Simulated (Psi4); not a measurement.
# C4H10S (isobutyl mercaptan): BLYP/6-31G(d) (spherical functions)

Aim: the energy change on altering one bond length of C4H10S (isobutyl mercaptan) at BLYP/6-31G* (spherical functions), from 2 runs. 

Program for the calculation: Psi4 1.11.

**1. The molecule**

C4H10S has 15 atoms, charge 0, and is taken as a singlet. SMILES: `CC(C)CS`. The shape is that of a PBE0-D4/def2-TZVP optimisation. This is one conformer, not always the lowest.

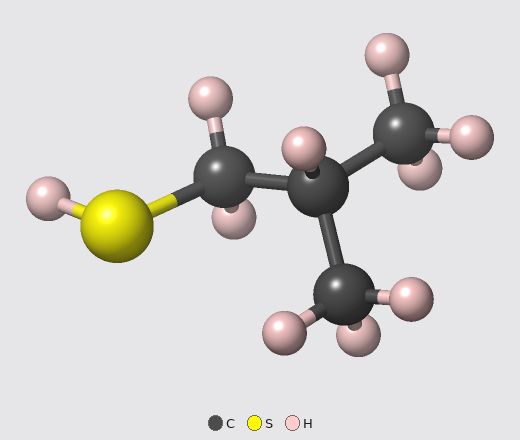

Viewed from a chosen angle; carbon dark grey, sulfur yellow, hydrogen pink.

**2. Energy and forces at BLYP/6-31G(d) (spherical functions)**

The input, c4h10s.py:

```python
import psi4

psi4.set_memory(1600000000)
psi4.set_num_threads(1)
psi4.core.set_output_file('output.dat', False)

m = psi4.geometry("""
0 1
C
C 1 1.521594
C 2 1.522477 1 110.89703
C 2 1.523606 1 112.12113 3 122.61412
S 4 1.818411 2 110.7103 1 63.22245
H 1 1.091738 2 112.00355 3 178.36156
H 1 1.09472 6 107.65769 2 -121.70345
H 1 1.092487 6 107.96502 7 -116.1536
H 2 1.097133 1 108.45936 6 59.58608
H 3 1.092869 2 111.59598 9 -58.93486
H 3 1.094548 10 107.90341 2 121.94072
H 3 1.092492 10 107.93406 11 116.02732
H 4 1.091461 2 109.74459 9 63.94022
H 4 1.093577 13 108.54688 2 -119.99476
H 5 1.341491 4 96.7205 13 53.45594
symmetry c1
""")

psi4.set_options({
    'basis': '6-31G*',
    'puream': True,
    'e_convergence': 1e-09,
    'd_convergence': 1e-08,
    'scf_type': 'pk',
    'dft_radial_points': 99,
    'dft_spherical_points': 590,
})

e, wfn = psi4.gradient('blyp', return_wfn=True)
psi4.oeprop(wfn, 'DIPOLE', 'QUADRUPOLE', 'MULLIKEN_CHARGES', title='BLYP')
print('gradient / Eh bohr^-1')
print(e.np.round(6))
print(f'energy = {wfn.energy():.10f} Eh')
for k, v in sorted(psi4.core.scalar_variables().items()):
    print(f'{k:45s} {v:18.10f}')
```

Started as:

```bash
$ python c4h10s.py
```

output.dat:

```text
[...]
  Running in c1 symmetry.
[...]
  Nuclear repulsion =  235.629559544747508
[...]
  Multiplicity = 1
[...]
  Nalpha       = 25
  Nbeta        = 25
[...]
    Number of basis functions: 94
[...]
   @RKS iter   1:  -555.88304082692878    3.83505e-02   1.10677e-02 DIIS/ADIIS
[...]
   @RKS iter  12:  -556.48992637285130   -1.04592e-11   6.73049e-09 DIIS
[...]
  @RKS Final Energy:  -556.48992637285130
   => Energetics <=
    Nuclear Repulsion Energy =            235.6295595447475080
    One-Electron Energy =               -1229.4788680217534420
    Two-Electron Energy =                 488.4455534397598626
    DFT Exchange-Correlation Energy =     -51.0861713356052292
    Empirical Dispersion Energy =           0.0000000000000000
    VV10 Nonlocal Energy =                  0.0000000000000000
    Total Energy =                       -556.4899263728513006
[...]
  -Total Gradient:
     Atom            X                  Y                   Z
    ------   -----------------  -----------------  -----------------
       1        0.000898282007    -0.000104664092     0.006054947024
       2        0.003865701011    -0.001436540023    -0.001212806430
       3        0.000549367952     0.005210606267    -0.002255541687
       4       -0.004208544015     0.005051655026    -0.004604419315
       5        0.007180297597    -0.016633783401     0.009449889236
       6        0.000429948614    -0.005746696394     0.003309103673
       7       -0.005452496573     0.003000983151     0.003180447984
       8        0.005491741509     0.003473005400     0.003170246584
       9        0.005772379675    -0.002733931290    -0.002188915879
      10        0.000308017054     0.000822666281    -0.007142994411
      11       -0.005448443366     0.004100451992     0.001563129144
      12        0.005477094562     0.004175577640     0.002065040477
[...]
 Multipole Moments:
 ------------------------------------------------------------------------------------
     Multipole            Electronic (a.u.)      Nuclear  (a.u.)        Total (a.u.)
 ------------------------------------------------------------------------------------
 L = 1.  Multiply by 2.5417464519 to convert [e a0] to [Debye]
 Dipole X            :          1.5936731           -1.3853852            0.2082879
 Dipole Y            :          7.7624354           -8.3028168           -0.5403814
 Dipole Z            :          0.6932053           -0.3860696            0.3071357
 Magnitude           :                                                    0.6555366
 L = 2.  Multiply by 1.3450342976 to convert [e a0^2] to [Debye ang]
 Quadrupole XX       :       -120.0205697           90.9110869          -29.1094828
 Quadrupole XY       :       -130.4897190          131.6776736            1.1879547
[...]
```

Standard output:

```text
gradient / Eh bohr^-1
[[ 0.000898 -0.000105  0.006055]
 [ 0.003866 -0.001437 -0.001213]
 [ 0.000549  0.005211 -0.002256]
 [-0.004209  0.005052 -0.004604]
 [ 0.00718  -0.016634  0.00945 ]
 [ 0.00043  -0.005747  0.003309]
 [-0.005452  0.003001  0.00318 ]
 [ 0.005492  0.003473  0.00317 ]
 [ 0.005772 -0.002734 -0.002189]
 [ 0.000308  0.000823 -0.007143]
 [-0.005448  0.0041    0.001563]
 [ 0.005477  0.004176  0.002065]
 [-0.000739  0.001178 -0.007075]
 [-0.006042  0.003274  0.001384]
 [-0.008086 -0.003634 -0.005705]]
energy = -556.4899263729 Eh
CURRENT ENERGY                                   -556.4899263729
CURRENT REFERENCE ENERGY                         -556.4899263729
DD SOLVATION ENERGY                                 0.0000000000
DFT FUNCTIONAL TOTAL ENERGY                      -556.4899263729
DFT TOTAL ENERGY                                 -556.4899263729
DFT VV10 ENERGY                                     0.0000000000
DFT XC ENERGY                                     -51.0861713356
GRID ELECTRONS ALPHA                               24.9999986729
GRID ELECTRONS BETA                                24.9999986729
GRID ELECTRONS TOTAL                               49.9999973458
NUCLEAR REPULSION ENERGY                          235.6295595447
ONE-ELECTRON ENERGY                             -1229.4788680218
PCM POLARIZATION ENERGY                             0.0000000000
PE ENERGY                                           0.0000000000
SCF ITERATION ENERGY                             -556.4899263729
SCF ITERATIONS                                     12.0000000000
SCF TOTAL ENERGY                                 -556.4899263729
TWO-ELECTRON ENERGY                               488.4455534398
XC GRID RADIAL POINTS                              99.0000000000
XC GRID SPHERICAL POINTS                          590.0000000000
XC GRID TOTAL POINTS                           812972.0000000000
```

Run time: 88 s. Hardware: 1 thread of Intel Xeon at 2.70GHz, shared host; peak memory 0.89 GiB.

**3. The distorted shape: a single-point energy at BLYP/6-31G(d) (spherical functions)**

The input, job.py:

```python
import psi4

psi4.set_memory('1600 MB')
psi4.set_num_threads(1)
psi4.core.set_output_file('run.log', False)

mol = psi4.geometry("""
0 1
C     -2.11196548    -1.44554411     1.42691708
C      0.32256869    -0.21382062     0.51928162
C      2.27201016    -2.20294634    -0.20221581
C     -0.12057209     1.54589235    -1.71607541
S     -2.15429534     4.16543070    -0.81599886
H     -3.51603199    -0.04884753     2.00498430
H     -2.94968107    -2.59185198    -0.07768286
H     -1.74687039    -2.68539342     3.03677476
H      1.21509390     1.09660807     2.29998567
H      4.05515573    -1.34198712    -0.78897577
H      1.58528369    -3.37098606    -1.76501932
H      2.66526217    -3.45753551     1.38950050
H      1.68090383     2.30688506    -2.37162140
H     -0.99570425     0.49898407    -3.26810748
H     -1.97023602     5.44647604    -2.99579794
units au
symmetry c1
no_reorient
no_com
""")

psi4.set_options({
    'basis': '6-31G*',
    'puream': True,
    'e_convergence': 1e-09,
    'd_convergence': 1e-08,
    'scf_type': 'pk',
    'dft_radial_points': 99,
    'dft_spherical_points': 590,
})

result, w = psi4.energy("blyp", return_wfn=True)
psi4.oeprop(w, "MAYER_INDICES", "WIBERG_LOWDIN_INDICES", "MULLIKEN_CHARGES", title="BLYP")
print(f'total energy {result:.8f} hartree = {result * 27.211386:.5f} eV')
```

Started as:

```bash
$ python job.py
```

run.log:

```text
[...]
  Running in c1 symmetry.
[...]
  Nuclear repulsion =  234.894019899527251
[...]
  Multiplicity = 1
[...]
  Nalpha       = 25
  Nbeta        = 25
[...]
    Number of basis functions: 94
[...]
   @RKS iter   1:  -555.86567419139669    5.67863e-03   1.11367e-02 DIIS/ADIIS
[...]
   @RKS iter  12:  -556.48045964413654   -8.86757e-12   6.52226e-09 DIIS
[...]
    Orbital Energies [Eh]
    ---------------------
    Doubly Occupied:
       1A    -88.097267     2A     -9.939619     3A     -9.939334
       4A     -9.906202     5A     -9.900814     6A     -7.658077
       7A     -5.689887     8A     -5.685773     9A     -5.677336
      10A     -0.738700    11A     -0.672363    12A     -0.611255
      13A     -0.574131    14A     -0.485293    15A     -0.412709
      16A     -0.402448    17A     -0.381118    18A     -0.354916
      19A     -0.336904    20A     -0.327210    21A     -0.300415
      22A     -0.288072    23A     -0.276402    24A     -0.267611
      25A     -0.186791
[...]
  @RKS Final Energy:  -556.48045964413654
   => Energetics <=
    Nuclear Repulsion Energy =            234.8940198995272510
    One-Electron Energy =               -1228.0186620577940175
    Two-Electron Energy =                 487.6789683441766101
    DFT Exchange-Correlation Energy =     -51.0347858300464381
    Empirical Dispersion Energy =           0.0000000000000000
    VV10 Nonlocal Energy =                  0.0000000000000000
    Total Energy =                       -556.4804596441365447
[...]
 Multipole Moments:
 ------------------------------------------------------------------------------------
     Multipole            Electronic (a.u.)      Nuclear  (a.u.)        Total (a.u.)
 ------------------------------------------------------------------------------------
 L = 1.  Multiply by 2.5417464519 to convert [e a0] to [Debye]
 Dipole X            :         32.6510519          -32.2733022            0.3777497
 Dipole Y            :        -48.9934141           48.6007305           -0.3926836
 Dipole Z            :         15.0041369          -15.4244964           -0.4203595
 Magnitude           :                                                    0.6881841
[...]
  Mulliken Charges: (a.u.)
   Center  Symbol    Alpha    Beta     Spin     Total
       1     C     3.20262  3.20262  0.00000 -0.40524
       2     C     3.01023  3.01023  0.00000 -0.02047
       3     C     3.20020  3.20020  0.00000 -0.40040
       4     C     3.17628  3.17628  0.00000 -0.35256
       5     S     8.04518  8.04518  0.00000 -0.09036
       6     H     0.42187  0.42187  0.00000  0.15625
       7     H     0.43696  0.43696  0.00000  0.12608
       8     H     0.43537  0.43537  0.00000  0.12925
       9     H     0.45976  0.45976  0.00000  0.08049
      10     H     0.43534  0.43534  0.00000  0.12931
      11     H     0.43637  0.43637  0.00000  0.12727
[...]
```

On the terminal:

```text
total energy -556.48045964 hartree = -15142.60459 eV
```

Wall time 52 s (1 thread of Intel Xeon at 2.70GHz, shared host); peak memory 0.89 GiB.

**4. Outcome**

At BLYP/6-31G* (spherical functions):

| quantity | value |
| --- | --- |
| first shape: total energy | -556.48993 Eh |
| first shape: dipole moment | 1.67 D |
| first shape: HOMO energy | -5.08 eV |
| first shape: LUMO energy | 0.25 eV |
| first shape: HOMO–LUMO gap | 5.33 eV |
| first shape: largest force on an atom | 1.051 eV/Å |
| distorted shape: total energy | -556.48046 Eh |
| distorted shape: dipole moment | 1.75 D |
| distorted shape: HOMO energy | -5.08 eV |
| distorted shape: LUMO energy | 0.22 eV |
| distorted shape: HOMO–LUMO gap | 5.30 eV |
| energy change with the C2–H9 bond stretched from 1.097 to 1.262 Å | 0.258 eV |

With the C2–H9 bond stretched from 1.097 to 1.262 Å the energy rises by 0.26 eV (5.9 kcal/mol). The first shape isn't relaxed at this level, so the change isn't measured from a minimum. The largest force (first shape) is 1.05 eV/Å: the shape isn't a stationary point for this species at this level.
